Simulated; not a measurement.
**Run report: AlH5O3, molecular dynamics (part 1 of 5)**

System: AlH5O3.
Method: RHF/cc-pVDZ.

It belongs to a series of runs on one base structure; here: dynamics from the highest image of the converged band. Figures and captions count atoms from 1; the log counts them from 0 in places.

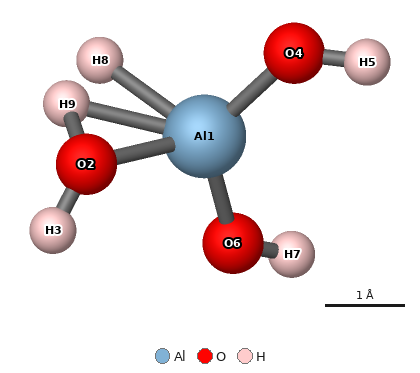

Figure 1. The structure as given in the input (ball-and-stick view, seen at a tilt; atoms are numbered from 1 in the order of the input). Sticks mark near contacts. Bond lengths as drawn: Al–H 1.79 to 1.81 Å, Al–O 1.71 to 1.84 Å and H–O 0.94 to 1.24 Å.

**Input**
```yaml
crystal:
  periodic: [false, false, false]
  atoms:
    - { symbol: Al, position_ang: [0.001707, 0.097727, 0.147389] }
    - { symbol: O, position_ang: [-0.016773, 0.121184, 1.991503] }
    - { symbol: H, position_ang: [-0.750175, -0.172235, 2.517519] }
    - { symbol: O, position_ang: [1.48701, -0.28545, -0.605285] }
    - { symbol: H, position_ang: [1.656744, -0.910713, -1.288006] }
    - { symbol: O, position_ang: [-1.548181, -0.360486, -0.425348] }
    - { symbol: H, position_ang: [-1.818813, -0.530292, -1.310829] }
    - { symbol: H, position_ang: [0.047382, 1.81614, 0.655628] }
    - { symbol: H, position_ang: [-0.030202, 1.272822, 1.52693] }
basis:
  gaussian: { orbitals: cc-pVDZ }
hamiltonian:
  xc: hf
md:
  timestep: 0.5
  n_steps: 200
  ensemble: nve
  temperature: 300.0
  initial_velocities: maxwell_boltzmann
  seed: 7980
```

Launch command:
```bash
dft run input.yaml --threads 1 --pin off --max-ram 2048MiB --backend cpu --events-out ev --progress --plain --runs-dir out
```

**The program's output**
```
Engine: dft, aarch64-unknown-linux-gnu
Functional definition: HF
  exchange = exact_x
  correlation = 0
883 factors; integrals over basis functions are off by at most 3.8e-4 eV
mean field evaluation 1: about -12770.2949 eV, gradient 5.5e1 eV
mean field evaluation 2: about -12770.3608 eV, gradient 5.5e1 eV
mean field evaluation 4: about -12775.8891 eV, gradient 2.5e0 eV
mean field evaluation 8: about -12775.9293 eV, gradient 1.7e-1 eV
mean field -12775.92937311 eV, -469.5067446257 hartree, gradient 3.0e-5 eV, S^2 0.000000; 0 other end points of the search recorded, 0 dependent functions left out
the calculation of the forces begins
reference -12775.92937311 eV, -469.5067446257 hartree; 21, 21 occupied and 64, 64 virtual orbitals, 883 factors
md step     0: t =     0.00 fs  T =   300.0 K  F+E_penalty+E_count = -12775.92937311 eV  E_kin = 0.271446 eV  conserved = -12775.65792711 eV  (34 SCF iters)
these checks for a lower state are left out or cut short: starts, cluster_reference, orbital_swaps, neighbouring_geometries, increment
883 factors; integrals over basis functions are off by at most 3.8e-4 eV
mean field evaluation 16: about -12775.9231 eV, gradient 7.7e-4 eV
mean field -12775.92314437 eV, -469.5065157237 hartree, gradient 6.3e-5 eV, S^2 0.000000; 0 other end points of the search recorded, 0 dependent functions left out
the calculation of the forces begins
reference -12775.92314437 eV, -469.5065157237 hartree; 21, 21 occupied and 64, 64 virtual orbitals, 883 factors
md step     1: t =     0.50 fs  T =   293.4 K  F+E_penalty+E_count = -12775.92314437 eV  E_kin = 0.265442 eV  conserved = -12775.65770218 eV  (34 SCF iters)
[... from here on the SCF iterations and repeated set-up lines of each step are left out, up to the last step ...]
md step     2: t =     1.00 fs  T =   276.5 K  F+E_penalty+E_count = -12775.90737127 eV  E_kin = 0.250141 eV  conserved = -12775.65723037 eV  (34 SCF iters)
md step     3: t =     1.50 fs  T =   257.0 K  F+E_penalty+E_count = -12775.88930998 eV  E_kin = 0.232542 eV  conserved = -12775.65676794 eV  (33 SCF iters)
md step     4: t =     2.00 fs  T =   242.8 K  F+E_penalty+E_count = -12775.87619057 eV  E_kin = 0.219673 eV  conserved = -12775.65651797 eV  (33 SCF iters)
md step     5: t =     2.50 fs  T =   238.0 K  F+E_penalty+E_count = -12775.87196349 eV  E_kin = 0.215391 eV  conserved = -12775.65657275 eV  (34 SCF iters)
md step     6: t =     3.00 fs  T =   241.9 K  F+E_penalty+E_count = -12775.87579139 eV  E_kin = 0.218891 eV  conserved = -12775.65690025 eV  (34 SCF iters)
md step     7: t =     3.50 fs  T =   248.9 K  F+E_penalty+E_count = -12775.88257348 eV  E_kin = 0.225225 eV  conserved = -12775.65734894 eV  (34 SCF iters)
md step     8: t =     4.00 fs  T =   251.7 K  F+E_penalty+E_count = -12775.88539898 eV  E_kin = 0.227718 eV  conserved = -12775.65768076 eV  (33 SCF iters)
md step     9: t =     4.50 fs  T =   244.9 K  F+E_penalty+E_count = -12775.87929718 eV  E_kin = 0.221630 eV  conserved = -12775.65766708 eV  (33 SCF iters)
md step    10: t =     5.00 fs  T =   229.3 K  F+E_penalty+E_count = -12775.86468495 eV  E_kin = 0.207435 eV  conserved = -12775.65724945 eV  (33 SCF iters)
md step    11: t =     5.50 fs  T =   211.6 K  F+E_penalty+E_count = -12775.84807466 eV  E_kin = 0.191416 eV  conserved = -12775.65665902 eV  (34 SCF iters)
md step    12: t =     6.00 fs  T =   201.3 K  F+E_penalty+E_count = -12775.83843345 eV  E_kin = 0.182117 eV  conserved = -12775.65631629 eV  (33 SCF iters)
md step    13: t =     6.50 fs  T =   203.8 K  F+E_penalty+E_count = -12775.84088606 eV  E_kin = 0.184390 eV  conserved = -12775.65649590 eV  (33 SCF iters)
md step    14: t =     7.00 fs  T =   216.2 K  F+E_penalty+E_count = -12775.85268875 eV  E_kin = 0.195623 eV  conserved = -12775.65706608 eV  (33 SCF iters)
md step    15: t =     7.50 fs  T =   229.4 K  F+E_penalty+E_count = -12775.86517423 eV  E_kin = 0.207566 eV  conserved = -12775.65760827 eV  (33 SCF iters)
md step    16: t =     8.00 fs  T =   234.5 K  F+E_penalty+E_count = -12775.86996463 eV  E_kin = 0.212186 eV  conserved = -12775.65777868 eV  (33 SCF iters)
md step    17: t =     8.50 fs  T =   228.5 K  F+E_penalty+E_count = -12775.86423852 eV  E_kin = 0.206711 eV  conserved = -12775.65752799 eV  (33 SCF iters)
md step    18: t =     9.00 fs  T =   215.1 K  F+E_penalty+E_count = -12775.85167929 eV  E_kin = 0.194632 eV  conserved = -12775.65704750 eV  (34 SCF iters)
md step    19: t =     9.50 fs  T =   202.3 K  F+E_penalty+E_count = -12775.83967889 eV  E_kin = 0.183082 eV  conserved = -12775.65659675 eV  (33 SCF iters)
md step    20: t =    10.00 fs  T =   197.8 K  F+E_penalty+E_count = -12775.83531557 eV  E_kin = 0.178943 eV  conserved = -12775.65637266 eV  (56 SCF iters)
md step    21: t =    10.50 fs  T =   205.3 K  F+E_penalty+E_count = -12775.84219747 eV  E_kin = 0.185741 eV  conserved = -12775.65645669 eV  (34 SCF iters)
md step    22: t =    11.00 fs  T =   223.6 K  F+E_penalty+E_count = -12775.85914004 eV  E_kin = 0.202336 eV  conserved = -12775.65680395 eV  (33 SCF iters)
md step    23: t =    11.50 fs  T =   247.2 K  F+E_penalty+E_count = -12775.88091354 eV  E_kin = 0.223662 eV  conserved = -12775.65725110 eV  (21 SCF iters)
md step    24: t =    12.00 fs  T =   268.9 K  F+E_penalty+E_count = -12775.90089407 eV  E_kin = 0.243338 eV  conserved = -12775.65755591 eV  (21 SCF iters)
md step    25: t =    12.50 fs  T =   284.4 K  F+E_penalty+E_count = -12775.91487626 eV  E_kin = 0.257375 eV  conserved = -12775.65750154 eV  (22 SCF iters)
md step    26: t =    13.00 fs  T =   295.4 K  F+E_penalty+E_count = -12775.92432503 eV  E_kin = 0.267268 eV  conserved = -12775.65705751 eV  (22 SCF iters)
md step    27: t =    13.50 fs  T =   309.6 K  F+E_penalty+E_count = -12775.93664188 eV  E_kin = 0.280163 eV  conserved = -12775.65647881 eV  (21 SCF iters)
md step    28: t =    14.00 fs  T =   337.0 K  F+E_penalty+E_count = -12775.96114407 eV  E_kin = 0.304968 eV  conserved = -12775.65617571 eV  (21 SCF iters)
md step    29: t =    14.50 fs  T =   382.9 K  F+E_penalty+E_count = -12776.00287612 eV  E_kin = 0.346498 eV  conserved = -12775.65637811 eV  (22 SCF iters)
md step    30: t =    15.00 fs  T =   444.5 K  F+E_penalty+E_count = -12776.05916416 eV  E_kin = 0.402237 eV  conserved = -12775.65692674 eV  (22 SCF iters)
md step    31: t =    15.50 fs  T =   513.3 K  F+E_penalty+E_count = -12776.12188767 eV  E_kin = 0.464445 eV  conserved = -12775.65744282 eV  (22 SCF iters)
md step    32: t =    16.00 fs  T =   580.7 K  F+E_penalty+E_count = -12776.18309488 eV  E_kin = 0.525432 eV  conserved = -12775.65766279 eV  (22 SCF iters)
md step    33: t =    16.50 fs  T =   642.7 K  F+E_penalty+E_count = -12776.23913489 eV  E_kin = 0.581560 eV  conserved = -12775.65757447 eV  (22 SCF iters)
md step    34: t =    17.00 fs  T =   700.4 K  F+E_penalty+E_count = -12776.29109953 eV  E_kin = 0.633779 eV  conserved = -12775.65732038 eV  (34 SCF iters)
md step    35: t =    17.50 fs  T =   757.8 K  F+E_penalty+E_count = -12776.34275975 eV  E_kin = 0.685693 eV  conserved = -12775.65706706 eV  (33 SCF iters)
md step    36: t =    18.00 fs  T =   818.9 K  F+E_penalty+E_count = -12776.39794523 eV  E_kin = 0.741001 eV  conserved = -12775.65694471 eV  (34 SCF iters)
md step    37: t =    18.50 fs  T =   885.7 K  F+E_penalty+E_count = -12776.45843093 eV  E_kin = 0.801404 eV  conserved = -12775.65702741 eV  (34 SCF iters)
md step    38: t =    19.00 fs  T =   956.5 K  F+E_penalty+E_count = -12776.52276861 eV  E_kin = 0.865460 eV  conserved = -12775.65730881 eV  (22 SCF iters)
md step    39: t =    19.50 fs  T =  1026.5 K  F+E_penalty+E_count = -12776.58645845 eV  E_kin = 0.928778 eV  conserved = -12775.65768027 eV  (22 SCF iters)
md step    40: t =    20.00 fs  T =  1089.5 K  F+E_penalty+E_count = -12776.64373088 eV  E_kin = 0.985780 eV  conserved = -12775.65795040 eV  (22 SCF iters)
md step    41: t =    20.50 fs  T =  1141.2 K  F+E_penalty+E_count = -12776.69052181 eV  E_kin = 1.032580 eV  conserved = -12775.65794197 eV  (22 SCF iters)
md step    42: t =    21.00 fs  T =  1182.0 K  F+E_penalty+E_count = -12776.72709465 eV  E_kin = 1.069458 eV  conserved = -12775.65763686 eV  (22 SCF iters)
md step    43: t =    21.50 fs  T =  1216.8 K  F+E_penalty+E_count = -12776.75818081 eV  E_kin = 1.100941 eV  conserved = -12775.65724002 eV  (22 SCF iters)
md step    44: t =    22.00 fs  T =  1252.0 K  F+E_penalty+E_count = -12776.78984556 eV  E_kin = 1.132809 eV  conserved = -12775.65703606 eV  (21 SCF iters)
md step    45: t =    22.50 fs  T =  1291.0 K  F+E_penalty+E_count = -12776.82524928 eV  E_kin = 1.168105 eV  conserved = -12775.65714418 eV  (21 SCF iters)
md step    46: t =    23.00 fs  T =  1332.2 K  F+E_penalty+E_count = -12776.86281137 eV  E_kin = 1.205362 eV  conserved = -12775.65744982 eV  (21 SCF iters)
md step    47: t =    23.50 fs  T =  1370.5 K  F+E_penalty+E_count = -12776.89778462 eV  E_kin = 1.240023 eV  conserved = -12775.65776173 eV  (21 SCF iters)
md step    48: t =    24.00 fs  T =  1400.6 K  F+E_penalty+E_count = -12776.92517829 eV  E_kin = 1.267248 eV  conserved = -12775.65792992 eV  (21 SCF iters)
md step    49: t =    24.50 fs  T =  1419.5 K  F+E_penalty+E_count = -12776.94222631 eV  E_kin = 1.284368 eV  conserved = -12775.65785791 eV  (21 SCF iters)
md step    50: t =    25.00 fs  T =  1428.3 K  F+E_penalty+E_count = -12776.94993493 eV  E_kin = 1.292389 eV  conserved = -12775.65754586 eV  (22 SCF iters)
md step    51: t =    25.50 fs  T =  1432.2 K  F+E_penalty+E_count = -12776.95303314 eV  E_kin = 1.295898 eV  conserved = -12775.65713547 eV  (34 SCF iters)
md step    52: t =    26.00 fs  T =  1437.8 K  F+E_penalty+E_count = -12776.95777141 eV  E_kin = 1.300924 eV  conserved = -12775.65684721 eV  (21 SCF iters)
md step    53: t =    26.50 fs  T =  1449.6 K  F+E_penalty+E_count = -12776.96851578 eV  E_kin = 1.311663 eV  conserved = -12775.65685272 eV  (22 SCF iters)
md step    54: t =    27.00 fs  T =  1467.6 K  F+E_penalty+E_count = -12776.98509732 eV  E_kin = 1.327923 eV  conserved = -12775.65717449 eV  (22 SCF iters)
md step    55: t =    27.50 fs  T =  1486.3 K  F+E_penalty+E_count = -12777.00248904 eV  E_kin = 1.344829 eV  conserved = -12775.65765973 eV  (22 SCF iters)
md step    56: t =    28.00 fs  T =  1497.7 K  F+E_penalty+E_count = -12777.01322735 eV  E_kin = 1.355193 eV  conserved = -12775.65803415 eV  (22 SCF iters)
md step    57: t =    28.50 fs  T =  1496.0 K  F+E_penalty+E_count = -12777.01167537 eV  E_kin = 1.353636 eV  conserved = -12775.65803909 eV  (22 SCF iters)
md step    58: t =    29.00 fs  T =  1481.3 K  F+E_penalty+E_count = -12776.99793571 eV  E_kin = 1.340323 eV  conserved = -12775.65761232 eV  (22 SCF iters)
md step    59: t =    29.50 fs  T =  1460.7 K  F+E_penalty+E_count = -12776.97867053 eV  E_kin = 1.321681 eV  conserved = -12775.65698916 eV  (22 SCF iters)
md step    60: t =    30.00 fs  T =  1444.3 K  F+E_penalty+E_count = -12776.96343340 eV  E_kin = 1.306847 eV  conserved = -12775.65658614 eV  (22 SCF iters)
md step    61: t =    30.50 fs  T =  1438.6 K  F+E_penalty+E_count = -12776.95834891 eV  E_kin = 1.301647 eV  conserved = -12775.65670166 eV  (21 SCF iters)
md step    62: t =    31.00 fs  T =  1441.6 K  F+E_penalty+E_count = -12776.96164210 eV  E_kin = 1.304381 eV  conserved = -12775.65726107 eV  (33 SCF iters)
md step    63: t =    31.50 fs  T =  1444.4 K  F+E_penalty+E_count = -12776.96477216 eV  E_kin = 1.306920 eV  conserved = -12775.65785177 eV  (32 SCF iters)
md step    64: t =    32.00 fs  T =  1437.4 K  F+E_penalty+E_count = -12776.95863462 eV  E_kin = 1.300589 eV  conserved = -12775.65804594 eV  (33 SCF iters)
md step    65: t =    32.50 fs  T =  1417.2 K  F+E_penalty+E_count = -12776.94005591 eV  E_kin = 1.282335 eV  conserved = -12775.65772109 eV  (33 SCF iters)
md step    66: t =    33.00 fs  T =  1388.9 K  F+E_penalty+E_count = -12776.91381647 eV  E_kin = 1.256723 eV  conserved = -12775.65709374 eV  (56 SCF iters)
md step    67: t =    33.50 fs  T =  1362.7 K  F+E_penalty+E_count = -12776.88950222 eV  E_kin = 1.232984 eV  conserved = -12775.65651823 eV  (33 SCF iters)
md step    68: t =    34.00 fs  T =  1348.1 K  F+E_penalty+E_count = -12776.87604247 eV  E_kin = 1.219761 eV  conserved = -12775.65628114 eV  (33 SCF iters)
md step    69: t =    34.50 fs  T =  1349.1 K  F+E_penalty+E_count = -12776.87718365 eV  E_kin = 1.220697 eV  conserved = -12775.65648695 eV  (33 SCF iters)
md step    70: t =    35.00 fs  T =  1362.4 K  F+E_penalty+E_count = -12776.88977255 eV  E_kin = 1.232733 eV  conserved = -12775.65703998 eV  (33 SCF iters)
md step    71: t =    35.50 fs  T =  1378.9 K  F+E_penalty+E_count = -12776.90532020 eV  E_kin = 1.247660 eV  conserved = -12775.65766020 eV  (34 SCF iters)
md step    72: t =    36.00 fs  T =  1388.6 K  F+E_penalty+E_count = -12776.91444428 eV  E_kin = 1.256465 eV  conserved = -12775.65797927 eV  (33 SCF iters)
md step    73: t =    36.50 fs  T =  1386.9 K  F+E_penalty+E_count = -12776.91260020 eV  E_kin = 1.254874 eV  conserved = -12775.65772625 eV  (32 SCF iters)
md step    74: t =    37.00 fs  T =  1378.3 K  F+E_penalty+E_count = -12776.90404652 eV  E_kin = 1.247071 eV  conserved = -12775.65697586 eV  (33 SCF iters)
md step    75: t =    37.50 fs  T =  1375.1 K  F+E_penalty+E_count = -12776.90040567 eV  E_kin = 1.244175 eV  conserved = -12775.65623024 eV  (33 SCF iters)
md step    76: t =    38.00 fs  T =  1389.1 K  F+E_penalty+E_count = -12776.91295169 eV  E_kin = 1.256855 eV  conserved = -12775.65609632 eV  (33 SCF iters)
md step    77: t =    38.50 fs  T =  1422.3 K  F+E_penalty+E_count = -12776.94363868 eV  E_kin = 1.286911 eV  conserved = -12775.65672813 eV  (34 SCF iters)
md step    78: t =    39.00 fs  T =  1464.7 K  F+E_penalty+E_count = -12776.98290187 eV  E_kin = 1.325253 eV  conserved = -12775.65764894 eV  (32 SCF iters)
md step    79: t =    39.50 fs  T =  1501.4 K  F+E_penalty+E_count = -12777.01668811 eV  E_kin = 1.358485 eV  conserved = -12775.65820342 eV  (34 SCF iters)
md step    80: t =    40.00 fs  T =  1523.2 K  F+E_penalty+E_count = -12777.03627975 eV  E_kin = 1.378178 eV  conserved = -12775.65810169 eV  (34 SCF iters)
md step    81: t =    40.50 fs  T =  1531.1 K  F+E_penalty+E_count = -12777.04293633 eV  E_kin = 1.385413 eV  conserved = -12775.65752291 eV  (34 SCF iters)
md step    82: t =    41.00 fs  T =  1534.6 K  F+E_penalty+E_count = -12777.04544053 eV  E_kin = 1.388572 eV  conserved = -12775.65686879 eV  (34 SCF iters)
md step    83: t =    41.50 fs  T =  1544.5 K  F+E_penalty+E_count = -12777.05397771 eV  E_kin = 1.397481 eV  conserved = -12775.65649661 eV  (34 SCF iters)
md step    84: t =    42.00 fs  T =  1567.0 K  F+E_penalty+E_count = -12777.07445955 eV  E_kin = 1.417874 eV  conserved = -12775.65658547 eV  (33 SCF iters)
md step    85: t =    42.50 fs  T =  1600.9 K  F+E_penalty+E_count = -12777.10559367 eV  E_kin = 1.448492 eV  conserved = -12775.65710160 eV  (33 SCF iters)
md step    86: t =    43.00 fs  T =  1637.5 K  F+E_penalty+E_count = -12777.13940578 eV  E_kin = 1.481598 eV  conserved = -12775.65780827 eV  (22 SCF iters)
md step    87: t =    43.50 fs  T =  1665.2 K  F+E_penalty+E_count = -12777.16503457 eV  E_kin = 1.506707 eV  conserved = -12775.65832788 eV  (22 SCF iters)
md step    88: t =    44.00 fs  T =  1675.8 K  F+E_penalty+E_count = -12777.17464090 eV  E_kin = 1.516329 eV  conserved = -12775.65831183 eV  (22 SCF iters)
md step    89: t =    44.50 fs  T =  1669.9 K  F+E_penalty+E_count = -12777.16863914 eV  E_kin = 1.510936 eV  conserved = -12775.65770358 eV  (22 SCF iters)
md step    90: t =    45.00 fs  T =  1657.1 K  F+E_penalty+E_count = -12777.15629319 eV  E_kin = 1.499399 eV  conserved = -12775.65689430 eV  (22 SCF iters)
md step    91: t =    45.50 fs  T =  1650.3 K  F+E_penalty+E_count = -12777.14967874 eV  E_kin = 1.493186 eV  conserved = -12775.65649264 eV  (22 SCF iters)
md step    92: t =    46.00 fs  T =  1655.4 K  F+E_penalty+E_count = -12777.15465888 eV  E_kin = 1.497856 eV  conserved = -12775.65680331 eV  (22 SCF iters)
md step    93: t =    46.50 fs  T =  1667.6 K  F+E_penalty+E_count = -12777.16643986 eV  E_kin = 1.508887 eV  conserved = -12775.65755243 eV  (22 SCF iters)
md step    94: t =    47.00 fs  T =  1674.9 K  F+E_penalty+E_count = -12777.17362079 eV  E_kin = 1.515459 eV  conserved = -12775.65816221 eV  (22 SCF iters)
md step    95: t =    47.50 fs  T =  1667.3 K  F+E_penalty+E_count = -12777.16682051 eV  E_kin = 1.508582 eV  conserved = -12775.65823816 eV  (22 SCF iters)
md step    96: t =    48.00 fs  T =  1643.4 K  F+E_penalty+E_count = -12777.14475215 eV  E_kin = 1.486957 eV  conserved = -12775.65779478 eV  (32 SCF iters)
md step    97: t =    48.50 fs  T =  1610.3 K  F+E_penalty+E_count = -12777.11418813 eV  E_kin = 1.457048 eV  conserved = -12775.65713969 eV  (33 SCF iters)
md step    98: t =    49.00 fs  T =  1579.0 K  F+E_penalty+E_count = -12777.08532939 eV  E_kin = 1.428698 eV  conserved = -12775.65663131 eV  (32 SCF iters)
md step    99: t =    49.50 fs  T =  1558.0 K  F+E_penalty+E_count = -12777.06620313 eV  E_kin = 1.409701 eV  conserved = -12775.65650199 eV  (33 SCF iters)
md step   100: t =    50.00 fs  T =  1549.7 K  F+E_penalty+E_count = -12777.05894336 eV  E_kin = 1.402159 eV  conserved = -12775.65678394 eV  (33 SCF iters)
md step   101: t =    50.50 fs  T =  1549.4 K  F+E_penalty+E_count = -12777.05924984 eV  E_kin = 1.401942 eV  conserved = -12775.65730769 eV  (34 SCF iters)
md step   102: t =    51.00 fs  T =  1548.7 K  F+E_penalty+E_count = -12777.05906122 eV  E_kin = 1.401292 eV  conserved = -12775.65776936 eV  (22 SCF iters)
md step   103: t =    51.50 fs  T =  1540.0 K  F+E_penalty+E_count = -12777.05128930 eV  E_kin = 1.393406 eV  conserved = -12775.65788301 eV  (22 SCF iters)
md step   104: t =    52.00 fs  T =  1521.4 K  F+E_penalty+E_count = -12777.03415794 eV  E_kin = 1.376585 eV  conserved = -12775.65757288 eV  (22 SCF iters)
md step   105: t =    52.50 fs  T =  1497.8 K  F+E_penalty+E_count = -12777.01228409 eV  E_kin = 1.355241 eV  conserved = -12775.65704345 eV  (28 SCF iters)
md step   106: t =    53.00 fs  T =  1477.6 K  F+E_penalty+E_count = -12776.99355635 eV  E_kin = 1.336924 eV  conserved = -12775.65663284 eV  (22 SCF iters)
md step   107: t =    53.50 fs  T =  1467.1 K  F+E_penalty+E_count = -12776.98400742 eV  E_kin = 1.327420 eV  conserved = -12775.65658772 eV  (21 SCF iters)
md step   108: t =    54.00 fs  T =  1466.8 K  F+E_penalty+E_count = -12776.98408421 eV  E_kin = 1.327159 eV  conserved = -12775.65692561 eV  (21 SCF iters)
md step   109: t =    54.50 fs  T =  1471.1 K  F+E_penalty+E_count = -12776.98847795 eV  E_kin = 1.331059 eV  conserved = -12775.65741860 eV  (21 SCF iters)
md step   110: t =    55.00 fs  T =  1472.0 K  F+E_penalty+E_count = -12776.98965733 eV  E_kin = 1.331924 eV  conserved = -12775.65773382 eV  (21 SCF iters)
md step   111: t =    55.50 fs  T =  1464.6 K  F+E_penalty+E_count = -12776.98286467 eV  E_kin = 1.325185 eV  conserved = -12775.65767925 eV  (22 SCF iters)
md step   112: t =    56.00 fs  T =  1449.6 K  F+E_penalty+E_count = -12776.96899506 eV  E_kin = 1.311666 eV  conserved = -12775.65732917 eV  (32 SCF iters)
md step   113: t =    56.50 fs  T =  1433.0 K  F+E_penalty+E_count = -12776.95350547 eV  E_kin = 1.296574 eV  conserved = -12775.65693195 eV  (33 SCF iters)
```

Run time: the run behind this (9 atoms in its input) took 4.2 min of wall time on one thread of Arm Neoverse V1, with a peak memory of 0.14 GiB. The host was shared with other jobs. The program was a development build.
